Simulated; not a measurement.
# KZnF3 (001), KF faces on Ag(100): work function and capacitance, part 3 of 5

How does KZnF3 (001), KF faces on Ag(100) act as a gate dielectric or work-function layer?

Plane-wave DFT, PBE-D3(BJ), built-in PAW.

So far, work function, upper face (eV): step 2 (the bare metal) 4.24; step 3 (15 atoms, units 1) 3.05.

## (6) Film on the metal, relaxed, 20 atoms, units 2

System of this step: 2 units of KZnF3 (001), KF faces on Ag(100). The cell holds 20 atoms: 8 Ag, 3 K, 7 F and 2 Zn. Its edges and angles: a = 4.050 Å, b = 4.050 Å, c = 35.937 Å, α = 90.0°, β = 90.0°, γ = 90.0°. Regions: metal, 8 atoms (8 Ag); film, 12 atoms (3 K, 7 F and 2 Zn). Vacuum lies along c.

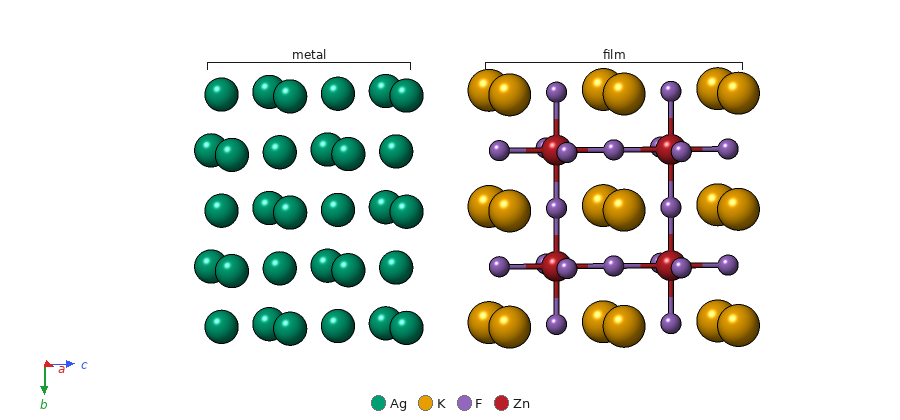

The cell of this step (silver teal, potassium orange, fluorine purple, zinc red). 1×2×1 cells are drawn. Some periodic images of atoms are drawn too.

The next thickness, treated alike, to see whether the work function has settled and what the added layers screen.

The input, input.yaml:

```yaml
crystal:
  lattice:
    - [4.05, 0.0, 0.0]
    - [0.0, 4.05, 0.0]
    - [0.0, 0.0, 35.9374263866]
  atoms:
    - { symbol: Ag, position: [0.0, 0.5, 0.2504352956] }
    - { symbol: Ag, position: [0.5, 0.0, 0.2504352956] }
    - { symbol: Ag, position: [0.0, 0.0, 0.3077889332] }
    - { symbol: Ag, position: [0.5, 0.5, 0.3077889332] }
    - { symbol: Ag, position: [0.0, 0.5, 0.3651425708] }
    - { symbol: Ag, position: [0.5, 0.0, 0.3651425708] }
    - { symbol: Ag, position: [0.0, 0.0, 0.4224962084] }
    - { symbol: Ag, position: [0.5, 0.5, 0.4224962084] }
    - { symbol: K, position: [0.0, 0.0, 0.5241729384] }
    - { symbol: F, position: [0.5, 0.5, 0.5241729384] }
    - { symbol: Zn, position: [0.5, 0.5, 0.5805208799] }
    - { symbol: F, position: [0.0, 0.5, 0.5805208799] }
    - { symbol: F, position: [0.5, 0.0, 0.5805208799] }
    - { symbol: K, position: [0.0, 0.0, 0.6368688214] }
    - { symbol: F, position: [0.5, 0.5, 0.6368688214] }
    - { symbol: Zn, position: [0.5, 0.5, 0.6932167629] }
    - { symbol: F, position: [0.0, 0.5, 0.6932167629] }
    - { symbol: F, position: [0.5, 0.0, 0.6932167629] }
    - { symbol: K, position: [0.0, 0.0, 0.7495647044] }
    - { symbol: F, position: [0.5, 0.5, 0.7495647044] }
kpoints:
  mp_grid: { grid: [8, 8, 1] }
hamiltonian:
  xc: pbe
  dispersion: d3bj
scf:
  occupations: { method: fermi_dirac, width: 0.1 }
  convergence: { dr2_threshold: 1.0e-09 }
efield:
  axis: 3
  dipole_correction: true
  ramp_position: 0.97
  ramp_width: 0.06
relax:
  f_tol: 0.01
  max_steps: 90
  constraints: [{ sites: [0, 1, 2, 3] }]
output:
  dos: { projected: true, e_range: [-8, 6] }
  bader: true
  write_potential: true
  write_density: true
  volumetric_format: npy
  elf: true
```

Started as:

```
dft run input.yaml --threads 4 --pin off --max-ram 12288MiB --backend cpu --events-out ev --progress --plain --runs-dir out
```

Numbers of over 12 decimals in the logs are rounded to 6 here.

The log of the run:

```text
[...]
Crystal: 20 atoms, lattice volume = 589.464 Å³
Basis set: ecut = 420 eV, 11561 PW (Γ), exchange–correlation on 60×60×486 points (8 copies of the dense FFT grid, shifted against one another)
Bands: 152, of which v1, the nominal top of the filled ones, is band 126 counted from 1 (125 counted from 0)
Symmetry: 8 space group operations
[...]
k-points: 15 of 64
[...]
SCF iter   1: F=—  HF=-77649.018610 eV  |F-HF|=—  |Δ(HF+E_count)|=         —  Δρ=1.33e-3  dr2=1.70e-1  ethr=1.77e-3  p=0.103 e·Å  D=3.17e-2 V/Å  ΔV_dip=-1.14 eV  dr2_dipole=9.44e-3  V_vac-E_F(+/−)=3.00/4.14 eV  ⟨swp⟩=6.1  Hψ=8909  notcnv=0  defer=129
[...]
SCF iter  12: F=-77649.010350 eV  HF=-77649.010350 eV  |F-HF|=1.60e-10  |Δ(HF+E_count)|=   9.15e-9  Δρ=1.96e-7  dr2=2.07e-10  ethr=1.00e-12  p=0.034 e·Å  D=1.05e-2 V/Å  ΔV_dip=-0.38 eV  dr2_dipole=1.43e-11  V_vac-E_F(+/−)=3.86/4.23 eV  ⟨swp⟩=14.6  Hψ=15460  notcnv=0
SCF 1 converged in 12 iterations: F = -77649.010350 eV  dr2 = 2.07e-10
[...]
relax step   1: F+E_penalty+E_count = -77649.01035001 eV  Δ(F+E_penalty+E_count) = +0.000e0 eV  max|allowed force component| = 4.714e-1 eV/Å  Δτ_max = 0.0000 Å  (12 SCF iters, accepted)
[...]
SCF iter  12: F=-77649.054027 eV  HF=-77649.054027 eV  |F-HF|=2.76e-10  |Δ(HF+E_count)|=  4.51e-10  Δρ=1.57e-7  dr2=1.34e-10  ethr=1.00e-12  p=0.008 e·Å  D=2.33e-3 V/Å  ΔV_dip=-0.08 eV  dr2_dipole=4.24e-13  V_vac-E_F(+/−)=4.15/4.24 eV  ⟨swp⟩=14.6  Hψ=15066  notcnv=0
SCF 2 converged in 12 iterations: F = -77649.054027 eV  dr2 = 1.34e-10
relax step   2: F+E_penalty+E_count = -77649.05402683 eV  Δ(F+E_penalty+E_count) = -4.368e-2 eV  max|allowed force component| = 3.663e-1 eV/Å  Δτ_max = 0.1949 Å  (12 SCF iters, accepted)
SCF iter   1: F=—  HF=-77649.211879 eV  |F-HF|=—  |Δ(HF+E_count)|=         —  Δρ=1.04e-2  dr2=3.52e-1  ethr=1.53e-3  p=0.008 e·Å  D=2.33e-3 V/Å  ΔV_dip=-0.08 eV  dr2_dipole=1.28e-3  V_vac-E_F(+/−)=4.17/4.25 eV  ⟨swp⟩=5.0  Hψ=6644  notcnv=0  defer=181
[...]
SCF iter  12: F=-77649.109375 eV  HF=-77649.109375 eV  |F-HF|=3.06e-10  |Δ(HF+E_count)|=   1.19e-9  Δρ=2.33e-7  dr2=2.39e-10  ethr=1.00e-12  p=0.028 e·Å  D=8.56e-3 V/Å  ΔV_dip=-0.31 eV  dr2_dipole=2.47e-12  V_vac-E_F(+/−)=3.93/4.24 eV  ⟨swp⟩=12.9  Hψ=14110  notcnv=0
SCF 3 converged in 12 iterations: F = -77649.109375 eV  dr2 = 2.39e-10
relax step   3: F+E_penalty+E_count = -77649.10937515 eV  Δ(F+E_penalty+E_count) = -5.535e-2 eV  max|allowed force component| = 1.996e-1 eV/Å  Δτ_max = 0.1959 Å  (12 SCF iters, accepted)
[...]
relax step   4: F+E_penalty+E_count = -77649.14575211 eV  Δ(F+E_penalty+E_count) = -3.638e-2 eV  max|allowed force component| = 5.830e-2 eV/Å  Δτ_max = 0.1952 Å  (12 SCF iters, accepted)
[...]
relax step   5: F+E_penalty+E_count = -77649.16793982 eV  Δ(F+E_penalty+E_count) = -2.219e-2 eV  max|allowed force component| = 6.901e-2 eV/Å  Δτ_max = 0.1951 Å  (12 SCF iters, accepted)
[...]
relax step   6: F+E_penalty+E_count = -77649.17667801 eV  Δ(F+E_penalty+E_count) = -8.738e-3 eV  max|allowed force component| = 1.104e-1 eV/Å  Δτ_max = 0.1963 Å  (12 SCF iters, accepted)
[...]
relax step   7: F+E_penalty+E_count = -77649.18066410 eV  Δ(F+E_penalty+E_count) = -3.986e-3 eV  max|allowed force component| = 5.867e-2 eV/Å  Δτ_max = 0.0313 Å  (10 SCF iters, accepted)
[...]
relax step   8: F+E_penalty+E_count = -77649.18202896 eV  Δ(F+E_penalty+E_count) = -1.365e-3 eV  max|allowed force component| = 3.253e-3 eV/Å  Δτ_max = 0.0251 Å  (10 SCF iters, accepted)
SCF iter   1: F=—  HF=-77649.183138 eV  |F-HF|=—  |Δ(HF+E_count)|=         —  Δρ=1.75e-3  dr2=8.37e-3  ethr=3.50e-5  p=0.102 e·Å  D=3.12e-2 V/Å  ΔV_dip=-1.12 eV  dr2_dipole=6.74e-6  V_vac-E_F(+/−)=3.10/4.22 eV  ⟨swp⟩=3.3  Hψ=4970  notcnv=0  defer=209
[...]
SCF iter  10: F=-77649.182172 eV  HF=-77649.182172 eV  |F-HF|=2.62e-10  |Δ(HF+E_count)|=  2.47e-10  Δρ=1.58e-7  dr2=2.20e-10  ethr=1.00e-12  p=0.104 e·Å  D=3.18e-2 V/Å  ΔV_dip=-1.14 eV  dr2_dipole=5.02e-11  V_vac-E_F(+/−)=3.07/4.22 eV  ⟨swp⟩=12.3  Hψ=13653  notcnv=0
SCF 9 converged in 10 iterations: F = -77649.182172 eV  dr2 = 2.20e-10
relax step   9: F+E_penalty+E_count = -77649.18217203 eV  Δ(F+E_penalty+E_count) = -1.431e-4 eV  max|allowed force component| = 3.324e-3 eV/Å  Δτ_max = 0.0246 Å  (10 SCF iters, accepted)
[...]
SCF converged after 10 iterations
Free energy (F): -77649.182172 eV
[...]
Internal energy: -77649.082722 eV  (E = F + TS)
E sigma→0 (E₀):  -77649.132447 eV
Entropy (-TS):   -0.099450 eV (-4.973 meV/atom)
Fermi energy:    4.076353 eV
Dipole field:    D = 0.031831 V/Å  (p = 0.103693 e·Å, saw-weighted, corrected)
Work function:   Φ+ = 3.0734 eV   Φ− = 4.2171 eV
[...]
--- Forces (eV/Å), atoms counted from 1 ---
  atom   1  Ag     0.00000000    -0.00000000     0.03562331
  atom   2  Ag     0.00000000    -0.00000000     0.03562331
  atom   3  Ag    -0.00000000    -0.00000000    -0.04143646
  atom   4  Ag    -0.00000000    -0.00000000    -0.02971979
  atom   5  Ag     0.00000000    -0.00000000    -0.00295941
  atom   6  Ag    -0.00000000    -0.00000000    -0.00295941
  atom   7  Ag     0.00000000     0.00000000     0.00332391
  atom   8  Ag     0.00000000    -0.00000000     0.00306507
  atom   9  K      0.00000000     0.00000000     0.00040181
  atom  10  F     -0.00000000    -0.00000000    -0.00127708
  atom  11  Zn    -0.00000000     0.00000000    -0.00223467
  atom  12  F      0.00000000    -0.00000000     0.00091624
  atom  13  F      0.00000000     0.00000000     0.00091624
  atom  14  K      0.00000000     0.00000000     0.00057441
  atom  15  F      0.00000000     0.00000000     0.00002739
  atom  16  Zn     0.00000000     0.00000000     0.00235163
  atom  17  F     -0.00000000    -0.00000000    -0.00091727
  atom  18  F     -0.00000000     0.00000000    -0.00091727
  atom  19  K      0.00000000    -0.00000000     0.00051408
  atom  20  F     -0.00000000     0.00000000    -0.00092138
  max |Σ_I F_I| component: 5.35e-6 eV/Å
--- Band table (eV; the first three rows and the last of 15) ---
  k-point 0: bands = [... 122 lower, 1.4471, 1.5224, 1.6018, 3.8580, 5.3177, 5.9723, 6.5458, 6.5458, ... 22 higher]
  k-point 1: bands = [... 122 lower, 1.3850, 1.4514, 1.7941, 4.0927, 5.5163, 5.6423, 6.2071, 6.8264, ... 22 higher]
  k-point 2: bands = [... 122 lower, 1.2098, 1.2116, 2.3967, 3.7508, 4.7093, 5.3294, 6.4682, 6.8156, ... 22 higher]
  k-point 14: bands = [... 122 lower, 3.5396, 3.6666, 3.6666, 3.7497, 4.1601, 4.1601, 4.2230, 4.2360, ... 22 higher]
--- Relaxed structure (9 steps of the walk, 9 accepted, 0 SCFs on fresh bases) ---
  F+E_penalty+E_count = -77649.18217203 eV   max|allowed force component| = 3.324e-3 eV/Å
  atoms:
    - { symbol: Ag, position: [0.0, 0.5, 0.250435] }
    - { symbol: Ag, position: [0.5, 0.0, 0.250435] }
    - { symbol: Ag, position: [0.0, 0.0, 0.307789] }
    - { symbol: Ag, position: [0.5, 0.5, 0.307789] }
    - { symbol: Ag, position: [3.598419175086251e-19, 0.5, 0.365351] }
    - { symbol: Ag, position: [0.5, 0, 0.365351] }
    - { symbol: Ag, position: [-4.662320534406243e-18, 0.0, 0.419792] }
    - { symbol: Ag, position: [0.5, 0.5, 0.424917] }
    - { symbol: K, position: [-2.7316591611033773e-17, 0.0, 0.508328] }
    - { symbol: F, position: [0.5, 0.5, 0.503105] }
    - { symbol: Zn, position: [0.5, 0.5, 0.560033] }
    - { symbol: F, position: [-3.3125290481128163e-17, 0.5, 0.561307] }
    - { symbol: F, position: [0.5, 0, 0.561307] }
    - { symbol: K, position: [-3.2390370220926526e-17, 0, 0.618081] }
    - { symbol: F, position: [0.5, 0.5, 0.618108] }
    - { symbol: Zn, position: [0.5, 0.5, 0.676211] }
    - { symbol: F, position: [-3.1207876105254063e-17, 0.5, 0.675115] }
    - { symbol: F, position: [0.5, 0, 0.675115] }
    - { symbol: K, position: [-3.5734769286778253e-17, 0, 0.728837] }
    - { symbol: F, position: [0.5, 0.5, 0.733076] }
--- Bader charges: 20 sites ---
  site symbol  charge [e]  shift [e]
     0     Ag     -0.0214     0.0000
     1     Ag     -0.0214     0.0000
     2     Ag      0.0188     0.0000
     3     Ag      0.0228     0.0000
     4     Ag      0.0200     0.0000
     5     Ag      0.0200     0.0000
     6     Ag     -0.0738     0.0000
     7     Ag      0.0501     0.0000
     8      K      0.8600     0.0000
     9      F     -0.8081     0.0015
    10     Zn      1.4493     0.0088
    11      F     -0.7822     0.0031
    12      F     -0.7822     0.0031
    13      K      0.8843     0.0000
    14      F     -0.7881     0.0020
    15     Zn      1.4489     0.0088
    16      F     -0.7833     0.0031
    17      F     -0.7833     0.0031
    18      K      0.8890     0.0000
    19      F     -0.8193     0.0015
  estimated error of the sums over rays = 3.5e-4 e
```

It took 9.2 min on 4 threads of Arm Neoverse V1, shared host; peak memory 2.8 GiB; 37 min of CPU time.

The steps of the relaxation:

```
step  energy less that of the first step (eV)  largest force component (eV/Å)
   1                                   0.0000                          0.4714
   2                                  -0.0437                          0.3663
   3                                  -0.0990                          0.1996
   4                                  -0.1354                          0.0583
   5                                  -0.1576                          0.0690
   6                                  -0.1663                          0.1104
   7                                  -0.1703                          0.0587
   8                                  -0.1717                          0.0033
   9                                  -0.1718                          0.0033
```

Forces are held to the 8 operations that the run works with; a distortion that breaks them can't arise in this run.

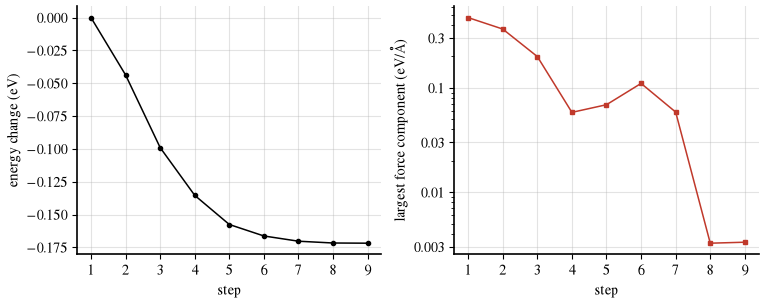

Energy and largest force along the relaxation.

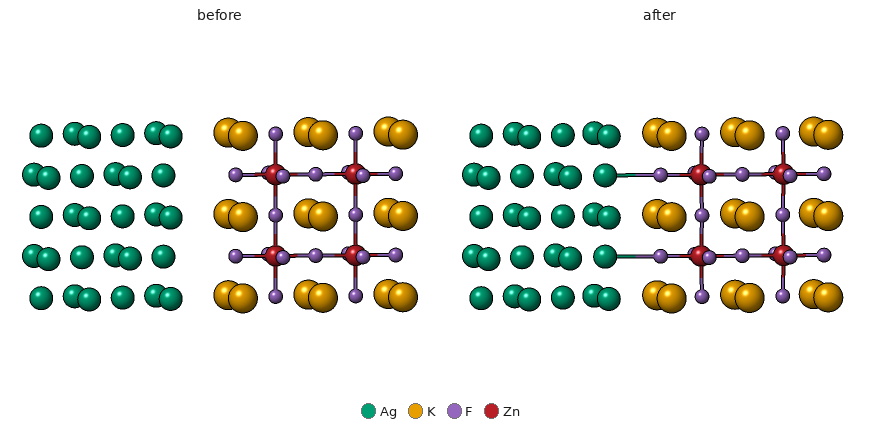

The structure before and after the relaxation, drawn at the same scale.

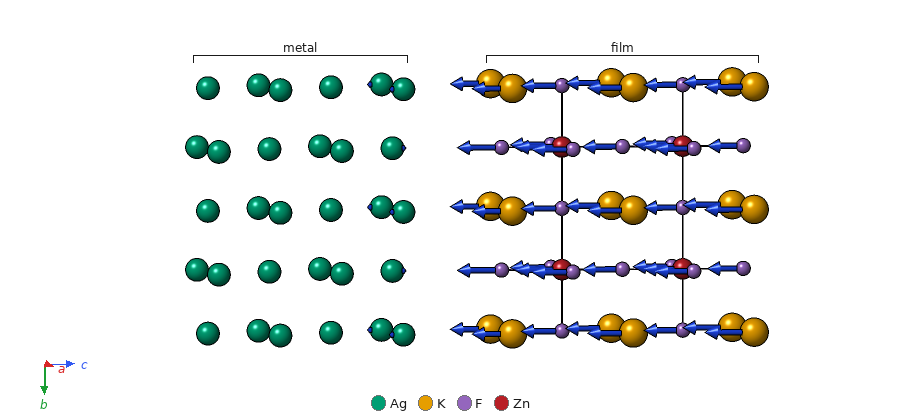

Displacements in the relaxation, exaggerated; the longest in the cell stands for 0.76 Å. 1×2×1 cells are drawn. Some periodic images of atoms are drawn too.

The atoms that moved most (Å):

```
atom     dx     dy      dz  length
 F10  0.000  0.000  -0.757   0.757
 K19  0.000  0.000  -0.745   0.745
Zn11  0.000  0.000  -0.736   0.736
 F13  0.000  0.000  -0.691   0.691
 F12  0.000  0.000  -0.691   0.691
 K14  0.000  0.000  -0.675   0.675
 F15  0.000  0.000  -0.674   0.674
 F17  0.000  0.000  -0.651   0.651
```

The relaxed structure:

```cif
data_structure
_symmetry_space_group_name_H-M 'P 1'
_symmetry_Int_Tables_number 1
_cell_length_a 4.0500
_cell_length_b 4.0500
_cell_length_c 35.9374
_cell_angle_alpha 90.000
_cell_angle_beta 90.000
_cell_angle_gamma 90.000
_cell_volume 589.46
loop_
_atom_site_label
_atom_site_type_symbol
_atom_site_fract_x
_atom_site_fract_y
_atom_site_fract_z
_atom_site_occupancy
Ag1 Ag 0.00000 0.50000 0.25044 1
Ag2 Ag 0.50000 0.00000 0.25044 1
Ag3 Ag 0.00000 0.00000 0.30779 1
Ag4 Ag 0.50000 0.50000 0.30779 1
Ag5 Ag 0.00000 0.50000 0.36535 1
Ag6 Ag 0.50000 0.00000 0.36535 1
Ag7 Ag 0.00000 0.00000 0.41979 1
Ag8 Ag 0.50000 0.50000 0.42492 1
K9 K 0.00000 0.00000 0.50833 1
F10 F 0.50000 0.50000 0.50311 1
Zn11 Zn 0.50000 0.50000 0.56003 1
F12 F 0.00000 0.50000 0.56131 1
F13 F 0.50000 0.00000 0.56131 1
K14 K 0.00000 0.00000 0.61808 1
F15 F 0.50000 0.50000 0.61811 1
Zn16 Zn 0.50000 0.50000 0.67621 1
F17 F 0.00000 0.50000 0.67511 1
F18 F 0.50000 0.00000 0.67511 1
K19 K 0.00000 0.00000 0.72884 1
F20 F 0.50000 0.50000 0.73308 1
```

This step gave:

* energy at zero smearing: -77649.1324 eV
* work function, upper face: 3.073 eV
* dipole along the normal: 0.1037 e·Å
* step between the vacuum levels: -1.144 eV

The density of states has structure finer than the step of the table below, so its rows give means over 0.5 eV, whole bins alone (the curve runs from -8 to 2 eV). Peaks (eV: height): -6.07: 44.7, -5.93: 54.6, -4.39: 58.4, -4.32: 72.0, -4.11: 95.4, -3.61: 72.3, -3.05: 44.6.

The density of states by energy, zero at the Fermi level; means over each step:

```
energy (eV)  density of states (states/eV a cell)
       -7.5                                  4.77
       -7.0                                  7.71
       -6.5                                  15.2
       -6.0                                  36.4
       -5.5                                  25.3
       -5.0                                  27.7
       -4.5                                  43.6
       -4.0                                  50.2
       -3.5                                  46.8
       -3.0                                  26.0
       -2.5                                  6.91
       -2.0                                  1.51
       -1.5                                  2.46
       -1.0                                  1.74
       -0.5                                  1.79
        0.0                                  3.02
        0.5                                  2.31
        1.0                                  1.63
        1.5                                  3.46
```

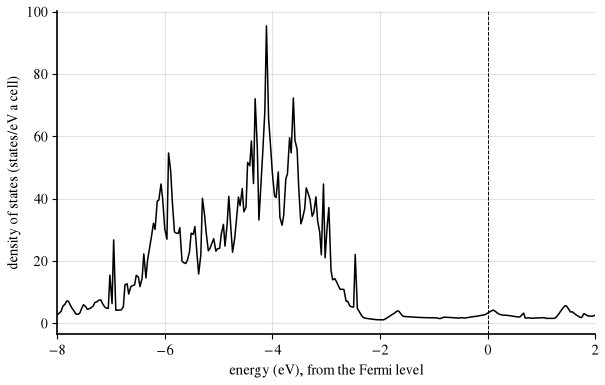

Density of states, plotted against energy.

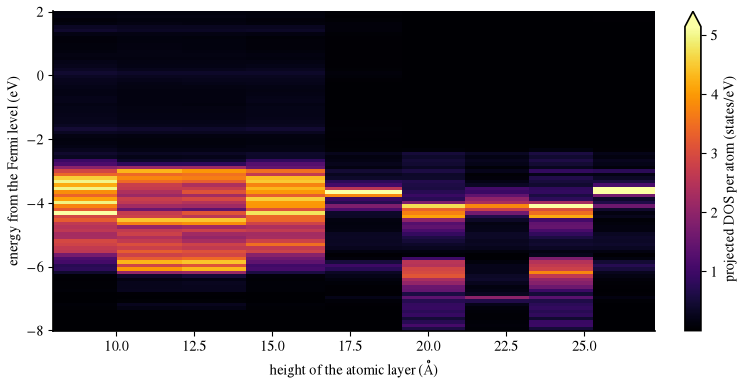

Projected DOS per atom over height of the atomic layer and energy from the Fermi level. Layers: Ag2 Ag2 Ag2 Ag2 KF ZnF2 KF ZnF2 KF from below.

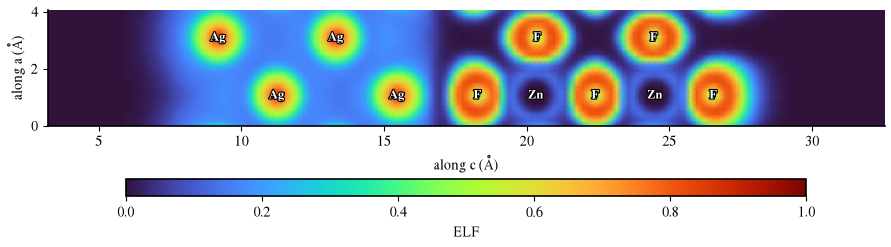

ELF in the ca plane at fractional y = 0.500, with atoms of Ag and F and Zn within 0.2 Å of it. It is the smooth field of the valence electrons, not physical close to the nuclei. The map starts off the cell's origin, so that atoms lie inside it. The far vacuum is left out of the map.

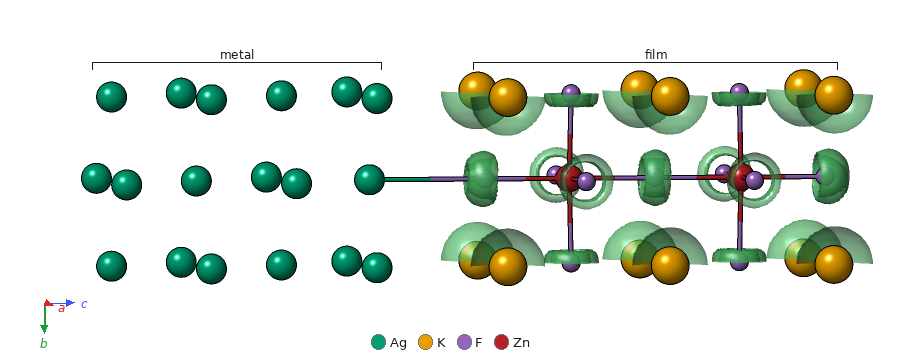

Surface of ELF = 0.81.

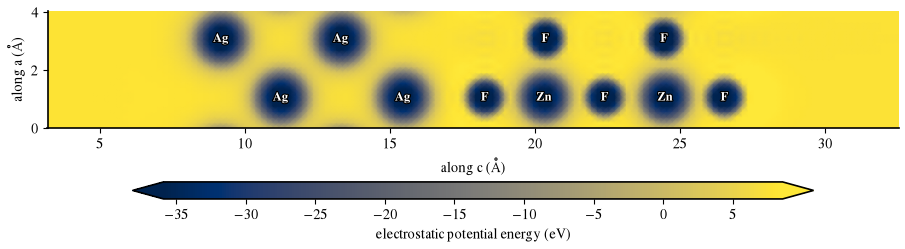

Electrostatic potential energy in the ca plane at fractional y = 0.500, with atoms of Ag and F and Zn within 0.2 Å of it. With pseudopotentials it is smooth inside the atoms' cores, unlike the true potential. The map starts off the cell's origin, so that atoms lie inside it. The far vacuum is left out of the map.

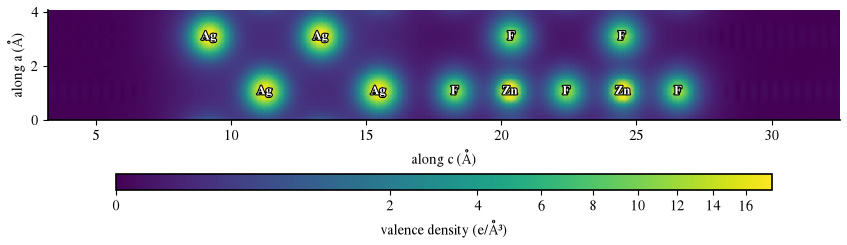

Valence density in the ca plane at fractional y = 0.500, with atoms of Ag and F and Zn within 0.2 Å of it. It is the smooth field of the valence electrons, not physical close to the nuclei. The map starts off the cell's origin, so that atoms lie inside it. The colour scale is stretched toward low values. The far vacuum is left out of the map.

The relaxation took 9 steps and lowered the energy by 0.17 eV; the largest force on the free atoms ends at 0.0033 eV/Å.

The work function is now 3.07 eV, -1.16 eV from the bare metal.

[end of part 3 of 5]

[Logs are printed without paths, hosts, clocks, repeated set-up lines and the standing remarks that a program may print on its own settings, such as how far it seeks lower states.]

[Hosts, paths, dates, database ids (printed as entryN), source tags and the programs' standing remarks are cut or masked in the printed files.]

[Maps of the electrostatic potential energy from the program leave out the sawtooth potential of an applied field or a dipole correction, so their vacuum need not be flat; planar profiles and work functions include it.]
